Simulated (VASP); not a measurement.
## How uniaxial stress along [111] changes ZnS (F-43m)

Strain engineering needs slopes: what does uniaxial stress along [111] do to the lattice and the band edges of ZnS?

Main program and level: VASP 6.6.1; LDA; plane waves and PAW (Zn, S), in the first sound run; inputs show where later runs differ.

## Step 1: The starting structure

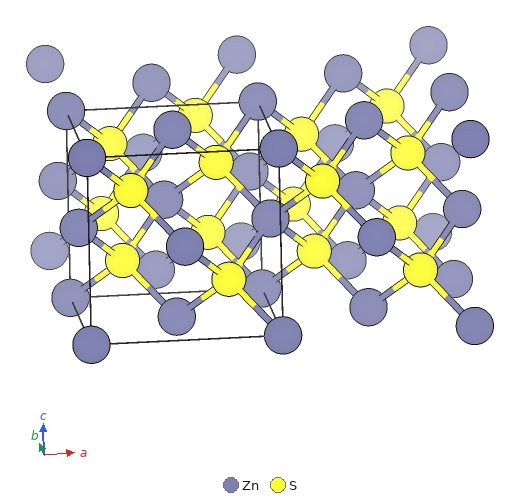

The starting structure, seen slightly off an axis (zinc blue, sulfur yellow). 2×2×1 cells are drawn. This picture shows the conventional cell, with its axes. Bonds to atoms that aren't drawn are left out. Some periodic images of atoms are drawn too.

## Step 2: Relax the crystal, LDA

The series starts from the cell that this level prefers, so that zero strain is near zero stress.

This step took 2 runs in a row; the last is shown.

Level: LDA; plane waves and PAW (Zn, S).

INCAR reads:

```
SYSTEM = ZnS
PREC = Accurate
ENCUT = 450
EDIFF = 1E-07
NELM = 120
ISMEAR = 0
SIGMA = 0.02
LREAL = .FALSE.
ALGO = Normal
GGA = CA
NBANDS = 15
LASPH = .TRUE.
LORBIT = 11
LWAVE = .FALSE.
LCHARG = .FALSE.
KPAR = 12
IBRION = 2
NSW = 40
ISIF = 3
EDIFFG = -0.005
POTIM = 0.4
```

POSCAR reads:

```
ZnS
1.0
    0.0000000000      2.6503118734      2.6503118734
    2.6503118734      0.0000000000      2.6503118734
    2.6503118734      2.6503118734      0.0000000000
Zn S
1 1
Direct
    0.0000000000      0.0000000000      0.0000000000
    0.2500000000      0.2500000000      0.2500000000
```

KPOINTS reads:

```
Automatic mesh
0
Gamma
10 10 10
0 0 0
```

PAW data sets: Zn and S (LDA family, release 64).

On the command line:

```console
mpirun -np 12 vasp_std
```

Output:

```text
[banner, memory and clock lines left out]
running   12 mpi-ranks, on    1 nodes
[...]
|                                                                             |
|           W    W    AA    RRRRR   N    N  II  N    N   GGGG   !!!           |
|           W    W   A  A   R    R  NN   N  II  NN   N  G    G  !!!           |
|           W    W  A    A  R    R  N N  N  II  N N  N  G       !!!           |
|           W WW W  AAAAAA  RRRRR   N  N N  II  N  N N  G  GGG   !            |
|           WW  WW  A    A  R   R   N   NN  II  N   NN  G    G                |
|           W    W  A    A  R    R  N    N  II  N    N   GGGG   !!!           |
|                                                                             |
|     For optimal performance we recommend to set                             |
|       NCORE = 2 up to number-of-cores-per-socket                            |
|     NCORE specifies how many cores store one orbital (NPAR=cpu/NCORE).      |
|     This setting can greatly improve the performance of VASP for DFT.       |
[...]
|     Unfortunately you need to use the default for GW and RPA                |
|     calculations (for HF NCORE is supported but not extensively tested      |
|     yet).                                                                   |
|                                                                             |

 LDA part: xc-table for (Slater(with rela. corr.)+CA(PZ))
 , standard interpolation
 POSCAR, INCAR and KPOINTS ok, starting setup
[...]
entering main loop
       N       E                     dE             d eps       ncg     rms          rms(c)
DAV:   1     0.844924030786E+02    0.84492E+02   -0.83039E+03  1417   0.133E+03
DAV:   2    -0.297509783206E+01   -0.87468E+02   -0.82414E+02  1599   0.256E+02
DAV:   3    -0.858274073898E+01   -0.56076E+01   -0.55833E+01  1753   0.659E+01
DAV:   4    -0.864432556651E+01   -0.61585E-01   -0.61569E-01  1669   0.714E+00
[...]
DAV:  11    -0.820746683201E+01    0.32620E-05   -0.10281E-05  2185   0.683E-02    0.404E-03
DAV:  12    -0.820746695399E+01   -0.12199E-06   -0.12543E-06  1697   0.113E-02    0.155E-03
DAV:  13    -0.820746695555E+01   -0.15564E-08   -0.39808E-08  1062   0.174E-03
   1 F= -.82074670E+01 E0= -.82074670E+01  d E =-.820747E+01
[...]
reached required accuracy - stopping structural energy minimisation
```

Elapsed: 2.6 s, on 12 MPI ranks of Intel Xeon 6975P-C (Granite Rapids), shared host; peak memory 1.8 GiB; 24 s of CPU time.

The logs omit lines about the potential files and the build; timing stands in the text.

Parts of OUTCAR (step 2):

```text
  Total       -0.0065099     -0.0065099     -0.0065099      0.0000000     -0.0000000      0.0000000
  in kB       -0.2801341     -0.2801341     -0.2801341      0.0000000     -0.0000000      0.0000000
  external PRESSURE =      -0.2801341 kB  Pullay stress =       0.0000000 kB

 POSITION                                       TOTAL-FORCE (eV/Angst)
 -----------------------------------------------------------------------------------
      0.00000      0.00000      0.00000        -0.000000     -0.000000     -0.000000
      1.32516      1.32516      1.32516         0.000000      0.000000      0.000000
 -----------------------------------------------------------------------------------
    total drift:                                0.000001      0.000001      0.000001

  FREE ENERGIE OF THE ION-ELECTRON SYSTEM (eV)
  ---------------------------------------------------
  free  energy   TOTEN  =        -8.2074669555 eV

  energy  without entropy=       -8.2074669555  energy(sigma->0) =       -8.20746696

 reached required accuracy - stopping structural energy minimisation

[... 3 further parts left out ...]
[key lines of the parts left out:]
E-fermi :   2.5842
```

This run gave:

```
energy(sigma→0) of the program : -8.2075 eV
stress, compression positive   : -0.03 along [111], -0.03 across it (mean), GPa
volume                         : 37.232 Å³
ionic steps                    : 1
```

## Step 3: Strain across the axis, LDA

One member in full: the axis is strained by 1.5 %, and the two directions across it are strained alike until their mean stress is under 0.012 GPa or five steps are spent.

This step took 3 runs, each at a new trial strain with the atoms of the one before; the last is shown.

Level: LDA; plane waves and PAW (Zn, S); cell typed or built by script.

Changes to INCAR since step 2:

```diff
@@ -15,7 +15,7 @@
 LCHARG = .FALSE.
-KPAR = 12
-IBRION = 2
-NSW = 40
-ISIF = 3
-EDIFFG = -0.005
-POTIM = 0.4
+KPAR = 3
+IBRION = 1
+NSW = 25
+ISIF = 2
+EDIFFG = -0.004
+POTIM = 0.3
```

POSCAR reads:

```
ZnS
1.0
    0.0332679910      2.6734325560      2.6734325560
    2.6734325560      0.0332679910      2.6734325560
    2.6734325560      2.6734325560      0.0332679910
Zn S
1 1
Direct
    0.0012094687      0.0012094687      0.0012094687
    0.2487905313      0.2487905313      0.2487905313
```

KPOINTS is that of step 2.

On the command line:

```console
mpirun -np 3 vasp_std
```

Output:

```text
[banner, memory and clock lines left out]
running    3 mpi-ranks, on    1 nodes
[...]
LDA part: xc-table for (Slater(with rela. corr.)+CA(PZ))
 , standard interpolation
 POSCAR, INCAR and KPOINTS ok, starting setup
[...]
entering main loop
       N       E                     dE             d eps       ncg     rms          rms(c)
DAV:   1     0.835956848982E+02    0.83596E+02   -0.83998E+03  3480   0.133E+03
DAV:   2    -0.319003567852E+01   -0.86786E+02   -0.81735E+02  3949   0.256E+02
DAV:   3    -0.858262522675E+01   -0.53926E+01   -0.53712E+01  4383   0.648E+01
DAV:   4    -0.863987985315E+01   -0.57255E-01   -0.57238E-01  4250   0.694E+00
[...]
DAV:  11    -0.820425401442E+01    0.32325E-05   -0.99227E-06  5472   0.659E-02    0.388E-03
DAV:  12    -0.820425412798E+01   -0.11356E-06   -0.12577E-06  4103   0.104E-02    0.141E-03
DAV:  13    -0.820425412668E+01    0.12994E-08   -0.41303E-08  2734   0.163E-03
   1 F= -.82042541E+01 E0= -.82042541E+01  d E =-.820425E+01
 BRION: g(F)=  0.553E-05 g(S)=  0.000E+00
[...]
N       E                     dE             d eps       ncg     rms          rms(c)
DAV:   1    -0.820425777388E+01   -0.36459E-05   -0.47670E-04  3676   0.163E-01    0.540E-03
DAV:   2    -0.820425861233E+01   -0.83845E-06   -0.88980E-06  4187   0.232E-02    0.211E-03
DAV:   3    -0.820425859123E+01    0.21103E-07   -0.69229E-08  3212   0.258E-03
   2 F= -.82042586E+01 E0= -.82042586E+01  d E =-.446455E-05
 BRION: g(F)=  0.218E-05 g(S)=  0.000E+00 retain N=  1 mean eig= 2.68
 eig:   2.685
[...]
N       E                     dE             d eps       ncg     rms          rms(c)
DAV:   1    -0.820425919455E+01   -0.58222E-06   -0.13477E-03  3641   0.274E-01    0.922E-03
DAV:   2    -0.820426148683E+01   -0.22923E-05   -0.24460E-05  4117   0.383E-02    0.364E-03
DAV:   3    -0.820426143285E+01    0.53981E-07   -0.20816E-07  4297   0.428E-03
   3 F= -.82042614E+01 E0= -.82042614E+01  d E =-.284162E-05
 BRION: g(F)=  0.627E-10 g(S)=  0.000E+00 retain N=  1 mean eig= 2.70
 eig:   2.699
 reached required accuracy - stopping structural energy minimisation
```

The job ended after 16 s (3 MPI ranks; peak memory 0.49 GiB; 42 s of CPU time).

Parts of OUTCAR (step 3):

```text
  Total       -0.1529353     -0.1529353     -0.1529353     -0.1538320     -0.1538320     -0.1538320
  in kB       -6.5337601     -6.5337601     -6.5337601     -6.5720691     -6.5720691     -6.5720691
  external PRESSURE =      -6.5337601 kB  Pullay stress =       0.0000000 kB

 POSITION                                       TOTAL-FORCE (eV/Angst)
 -----------------------------------------------------------------------------------
      0.00607      0.00607      0.00607        -0.000019     -0.000019     -0.000019
      1.33896      1.33896      1.33896         0.000019      0.000019      0.000019
 -----------------------------------------------------------------------------------
    total drift:                               -0.000686     -0.000686     -0.000685

  FREE ENERGIE OF THE ION-ELECTRON SYSTEM (eV)
  ---------------------------------------------------
  free  energy   TOTEN  =        -8.2042614329 eV

  energy  without entropy=       -8.2042614329  energy(sigma->0) =       -8.20426143

[... 1 part as in an earlier step ...]

[... 3 further parts left out ...]
[key lines of the parts left out:]
E-fermi :   2.5985
```

Numbers from this step:

- energy(sigma→0) of the program: -8.2043 eV
- stress, compression positive: -1.97 along [111], 0.00 across it (mean), GPa
- ionic steps: 3

## Step 4: Band edges, TB-mBJ with spin-orbit coupling

Short lines in KPOINTS_OPT sample the zone centre along and across the axis, for masses, and the other valleys.

Level: TB-mBJ, spin-orbit coupling; plane waves and PAW (Zn, S); cell typed or built by script.

INCAR reads:

```
SYSTEM = ZnS
PREC = Accurate
ENCUT = 450
EDIFF = 1E-06
NELM = 150
ISMEAR = 0
SIGMA = 0.02
LREAL = .FALSE.
ALGO = Normal
METAGGA = MBJ
LASPH = .TRUE.
LNONCOLLINEAR = .TRUE.
MAGMOM = 0 0 0 0 0 0
NBANDS = 28
GGA_COMPAT = .FALSE.
LSORBIT = .TRUE.
LWAVE = .FALSE.
LCHARG = .FALSE.
KPAR = 3
```

POSCAR reads:

```
ZnS
1.0
    0.0332679910      2.6734325560      2.6734325560
    2.6734325560      0.0332679910      2.6734325560
    2.6734325560      2.6734325560      0.0332679910
Zn S
1 1
Direct
    0.0011279727      0.0011279727      0.0011279727
    0.2488720273      0.2488720273      0.2488720273
```

KPOINTS reads:

```
Automatic mesh
0
Gamma
8 8 8
0 0 0
```

KPOINTS_OPT reads:

```
Line mode
6
Line-mode
Reciprocal
  0.00000000   0.00000000   0.00000000
  0.02471852   0.02471852   0.02471852

  0.00000000   0.00000000   0.00000000
 -0.01485615   0.01485615  -0.00000000

  0.31000000   0.31000000   0.00000000
  0.50000000   0.50000000   0.00000000

  0.00000000   0.31000000   0.31000000
  0.00000000   0.50000000   0.50000000

  0.45000000   0.45000000   0.45000000
  0.50000000   0.50000000   0.50000000

  0.45000000   0.00000000   0.00000000
  0.50000000   0.00000000   0.00000000

  0.42500000   0.42500000   0.00000000
  0.42526474   0.44627450   0.02127450

  0.50000000   0.50000000   0.50000000
  0.48514385   0.51485615   0.50000000
```

On the command line:

```console
mpirun -np 3 vasp_ncl
```

Output:

```text
[banner, memory and clock lines left out]
running    3 mpi-ranks, on    1 nodes
[...]
|                                                                             |
|               ----> ADVICE to this user running VASP <----                  |
|                                                                             |
|     You enforced a specific xc type in the INCAR file but a different       |
|     [... a line on the potential file left out ...]
|     I HOPE YOU KNOW WHAT YOU ARE DOING!                                     |
|                                                                             |

 LDA part: xc-table for (None), standard interpolation
 POSCAR, INCAR and KPOINTS ok, starting setup
[...]
entering main loop
       N       E                     dE             d eps       ncg     rms          rms(c)
DAV:   1     0.978411838273E+02    0.97841E+02   -0.76445E+03  6728   0.140E+03
DAV:   2    -0.148596896285E+02   -0.11270E+03   -0.10638E+03  6808   0.312E+02
DAV:   3    -0.266612254907E+02   -0.11802E+02   -0.11646E+02  7940   0.104E+02
DAV:   4    -0.269479100495E+02   -0.28668E+00   -0.28611E+00  7588   0.160E+01
[...]
DAV:  42    -0.242347468104E+02   -0.34004E-05   -0.45140E-11  3472   0.896E-05    0.147E-04
DAV:  43    -0.242347402313E+02    0.65791E-05   -0.12499E-11  3480   0.551E-05    0.623E-05
DAV:  44    -0.242347407032E+02   -0.47188E-06   -0.64147E-12  3468   0.361E-05
   1 F= -.24234741E+02 E0= -.24234741E+02  d E =-.114747E-24  mag=    -0.0000     0.0000     0.0000
 Start KPOINTS_OPT (optional k-point list driver)
k-point batch [1-48\48]
       N       E                     dE             ncg
DAV:   1     0.441132917734E+04   -0.14694E+05     2696
DAV:   2    -0.112514205089E+04   -0.55365E+04     2720
DAV:   3    -0.167749774375E+04   -0.55236E+03     3140
DAV:   4    -0.168801652973E+04   -0.10519E+02     3200
DAV:   5    -0.168810413315E+04   -0.87603E-01     3288
DAV:   6    -0.168810549442E+04   -0.13613E-02     3172
DAV:   7    -0.168810552335E+04   -0.28929E-04     3408
DAV:   8    -0.168810552395E+04   -0.59868E-06     2248
```

The job ended after 4.6 min (3 MPI ranks; peak memory 1.3 GiB).

From OUTCAR (step 4):

```text
  LATTYP: Found a trigonal (rhomboedric) cell.
 ALAT       =     3.7809509415
 COS(alpha) =     0.5124042506

 Subroutine GETGRP returns: Found  6 space group operations
 (whereof  6 operations were pure point group operations)

The static configuration has the point symmetry C_3v.

 Found    120 irreducible k-points:

   k-points           NKPTS =    120   k-points in BZ     NKDIM =    120   number of bands    NBANDS=     28

   dimension x,y,z NGX =    28 NGY =   28 NGZ =   28
   dimension x,y,z NGXF=    56 NGYF=   56 NGZF=   56

   ENCUT  =  450.0 eV  33.07 Ry    5.75 a.u.   6.54  6.54  6.54*2*pi/ulx,y,z

   NELECT =      18.0000    total number of electrons

 E-fermi :   3.0755

 k-point     1 :       0.0000    0.0000    0.0000
  band No.  band energies     occupation
    ...
     14       2.8147      1.00000
     15       2.9142      1.00000
     16       2.9142      1.00000
     17       2.9388      1.00000
     18       2.9388      1.00000
     19       6.7547      0.00000
     20       6.7547      0.00000
     21      10.2022      0.00000
     22      10.2022      0.00000
     23      10.4519      0.00000
    ...

 k-point     2 :       0.1250    0.0000   -0.0000
  band No.  band energies     occupation
    ...
     14       2.0077      1.00000
     15       2.6852      1.00000
     16       2.6914      1.00000
     17       2.7800      1.00000
     18       2.7898      1.00000
     19       7.4069      0.00000
     20       7.4080      0.00000
     21      10.3328      0.00000
     22      10.3454      0.00000
     23      10.5230      0.00000
    ...

  Total      -92.4717805    -92.4717805    -92.4717805     -0.1706132     -0.1706132     -0.1706132
  in kB    -3950.6157075  -3950.6157075  -3950.6157075     -7.2890060     -7.2890060     -7.2890060
  external PRESSURE =   -3950.6157075 kB  Pullay stress =       0.0000000 kB

 POSITION                                       TOTAL-FORCE (eV/Angst)
 -----------------------------------------------------------------------------------
      0.00607      0.00607      0.00607        -0.110098     -0.110098     -0.110098
      1.33896      1.33896      1.33896         0.110098      0.110098      0.110098
 -----------------------------------------------------------------------------------
    total drift:                               -0.198172     -0.198172     -0.198172

  FREE ENERGIE OF THE ION-ELECTRON SYSTEM (eV)
  ---------------------------------------------------
  free  energy   TOTEN  =       -24.2347407032 eV

  energy  without entropy=      -24.2347407032  energy(sigma->0) =      -24.23474070

 Spin-Orbit-Coupling matrix elements
 Ion:    1  E_soc:     -0.0076149
 Ion:    2  E_soc:     -0.0020867

[... 1 part as in an earlier step ...]

[... 7 further parts left out ...]
```

## Step 5: Band edges, r2SCAN with spin-orbit coupling

Short lines in KPOINTS_OPT sample the zone centre along and across the axis, for masses, and the other valleys.

Level: r2SCAN, spin-orbit coupling; plane waves and PAW (Zn, S); cell typed or built by script.

Changes to INCAR since step 4:

```diff
@@ -4,3 +4,3 @@
 EDIFF = 1E-06
-NELM = 150
+NELM = 100
 ISMEAR = 0
@@ -9,3 +9,3 @@
 ALGO = Normal
-METAGGA = MBJ
+METAGGA = R2SCAN
 LASPH = .TRUE.
```

POSCAR is that of step 4.

KPOINTS is that of step 4.

KPOINTS_OPT is that of step 4.

On the command line:

```console
mpirun -np 3 vasp_ncl
```

Output:

```text
[banner, memory and clock lines left out]
running    3 mpi-ranks, on    1 nodes
[...]
[... a notice as in an earlier step ...]

 LDA part: xc-table for (None), standard interpolation
 POSCAR, INCAR and KPOINTS ok, starting setup
[...]
entering main loop
       N       E                     dE             d eps       ncg     rms          rms(c)
DAV:   1    -0.474175493913E+02   -0.47418E+02   -0.80069E+03  6728   0.147E+03
DAV:   2    -0.163895112394E+03   -0.11648E+03   -0.11009E+03  6844   0.331E+02
DAV:   3    -0.176055109714E+03   -0.12160E+02   -0.12018E+02  7860   0.107E+02
DAV:   4    -0.176338017630E+03   -0.28291E+00   -0.28236E+00  7664   0.165E+01
[...]
DAV:  12    -0.173306045323E+03   -0.59707E-04   -0.80228E-05  7592   0.200E-01    0.414E-02
DAV:  13    -0.173306052639E+03   -0.73159E-05   -0.28035E-05  8492   0.110E-01    0.762E-03
DAV:  14    -0.173306052427E+03    0.21146E-06   -0.12261E-06  6052   0.114E-02
   1 F= -.17330605E+03 E0= -.17330605E+03  d E =-.151461E-20  mag=    -0.0000     0.0000     0.0000
 Start KPOINTS_OPT (optional k-point list driver)
k-point batch [1-48\48]
       N       E                     dE             ncg
DAV:   1     0.367425833364E+04   -0.15431E+05     2688
DAV:   2    -0.195428477394E+04   -0.56285E+04     2712
DAV:   3    -0.253792713864E+04   -0.58364E+03     3160
DAV:   4    -0.255044559958E+04   -0.12518E+02     3180
DAV:   5    -0.255060368234E+04   -0.15808E+00     3312
DAV:   6    -0.255060703264E+04   -0.33503E-02     3196
DAV:   7    -0.255060712476E+04   -0.92119E-04     3412
DAV:   8    -0.255060712735E+04   -0.25910E-05     2556
DAV:   9    -0.255060712757E+04   -0.22428E-06     2092
```

Run time: 5.4 min. Hardware: 3 MPI ranks; peak memory 1.3 GiB; 15 min of CPU time.

OUTCAR, selected parts (step 5):

```text
  Total        0.7822577      0.7822577      0.7822577     -0.1584370     -0.1584370     -0.1584370
  in kB       33.4199194     33.4199194     33.4199194     -6.7688065     -6.7688065     -6.7688065
  external PRESSURE =      33.4199194 kB  Pullay stress =       0.0000000 kB

 POSITION                                       TOTAL-FORCE (eV/Angst)
 -----------------------------------------------------------------------------------
      0.00607      0.00607      0.00607         0.007564      0.007564      0.007564
      1.33896      1.33896      1.33896        -0.007564     -0.007564     -0.007564
 -----------------------------------------------------------------------------------
    total drift:                                0.000710      0.000710      0.000710

  FREE ENERGIE OF THE ION-ELECTRON SYSTEM (eV)
  ---------------------------------------------------
  free  energy   TOTEN  =      -173.3060524272 eV

  energy  without entropy=     -173.3060524272  energy(sigma->0) =     -173.30605243

[... 2 parts as in an earlier step ...]

[... 1 further part left out ...]
[key lines of the parts left out:]
E-fermi :   2.5841
```

Read from the output:

* energy(sigma→0) of the program: -173.3061 eV
* stress, compression positive: 1.99 along [111], 4.02 across it (mean), GPa

The run ends at a pressure of 3.34 GPa, with forces up to 0.013 eV/Å.

[end of part 1 of 2]

[Lines on the potential files, build, host, timing and source positions are cut from VASP's logs without a mark.]

[Logs are printed without paths, hosts, clocks, repeated set-up lines and the standing remarks that a program may print on its own settings, such as how far it seeks lower states.]

[Hosts, paths, dates, database ids (printed as entryN), source tags and the programs' standing remarks are cut or masked in the printed files.]

[In band tables of VASP the shares of atoms and orbitals are scaled to a sum of 1 inside the atoms' spheres.]
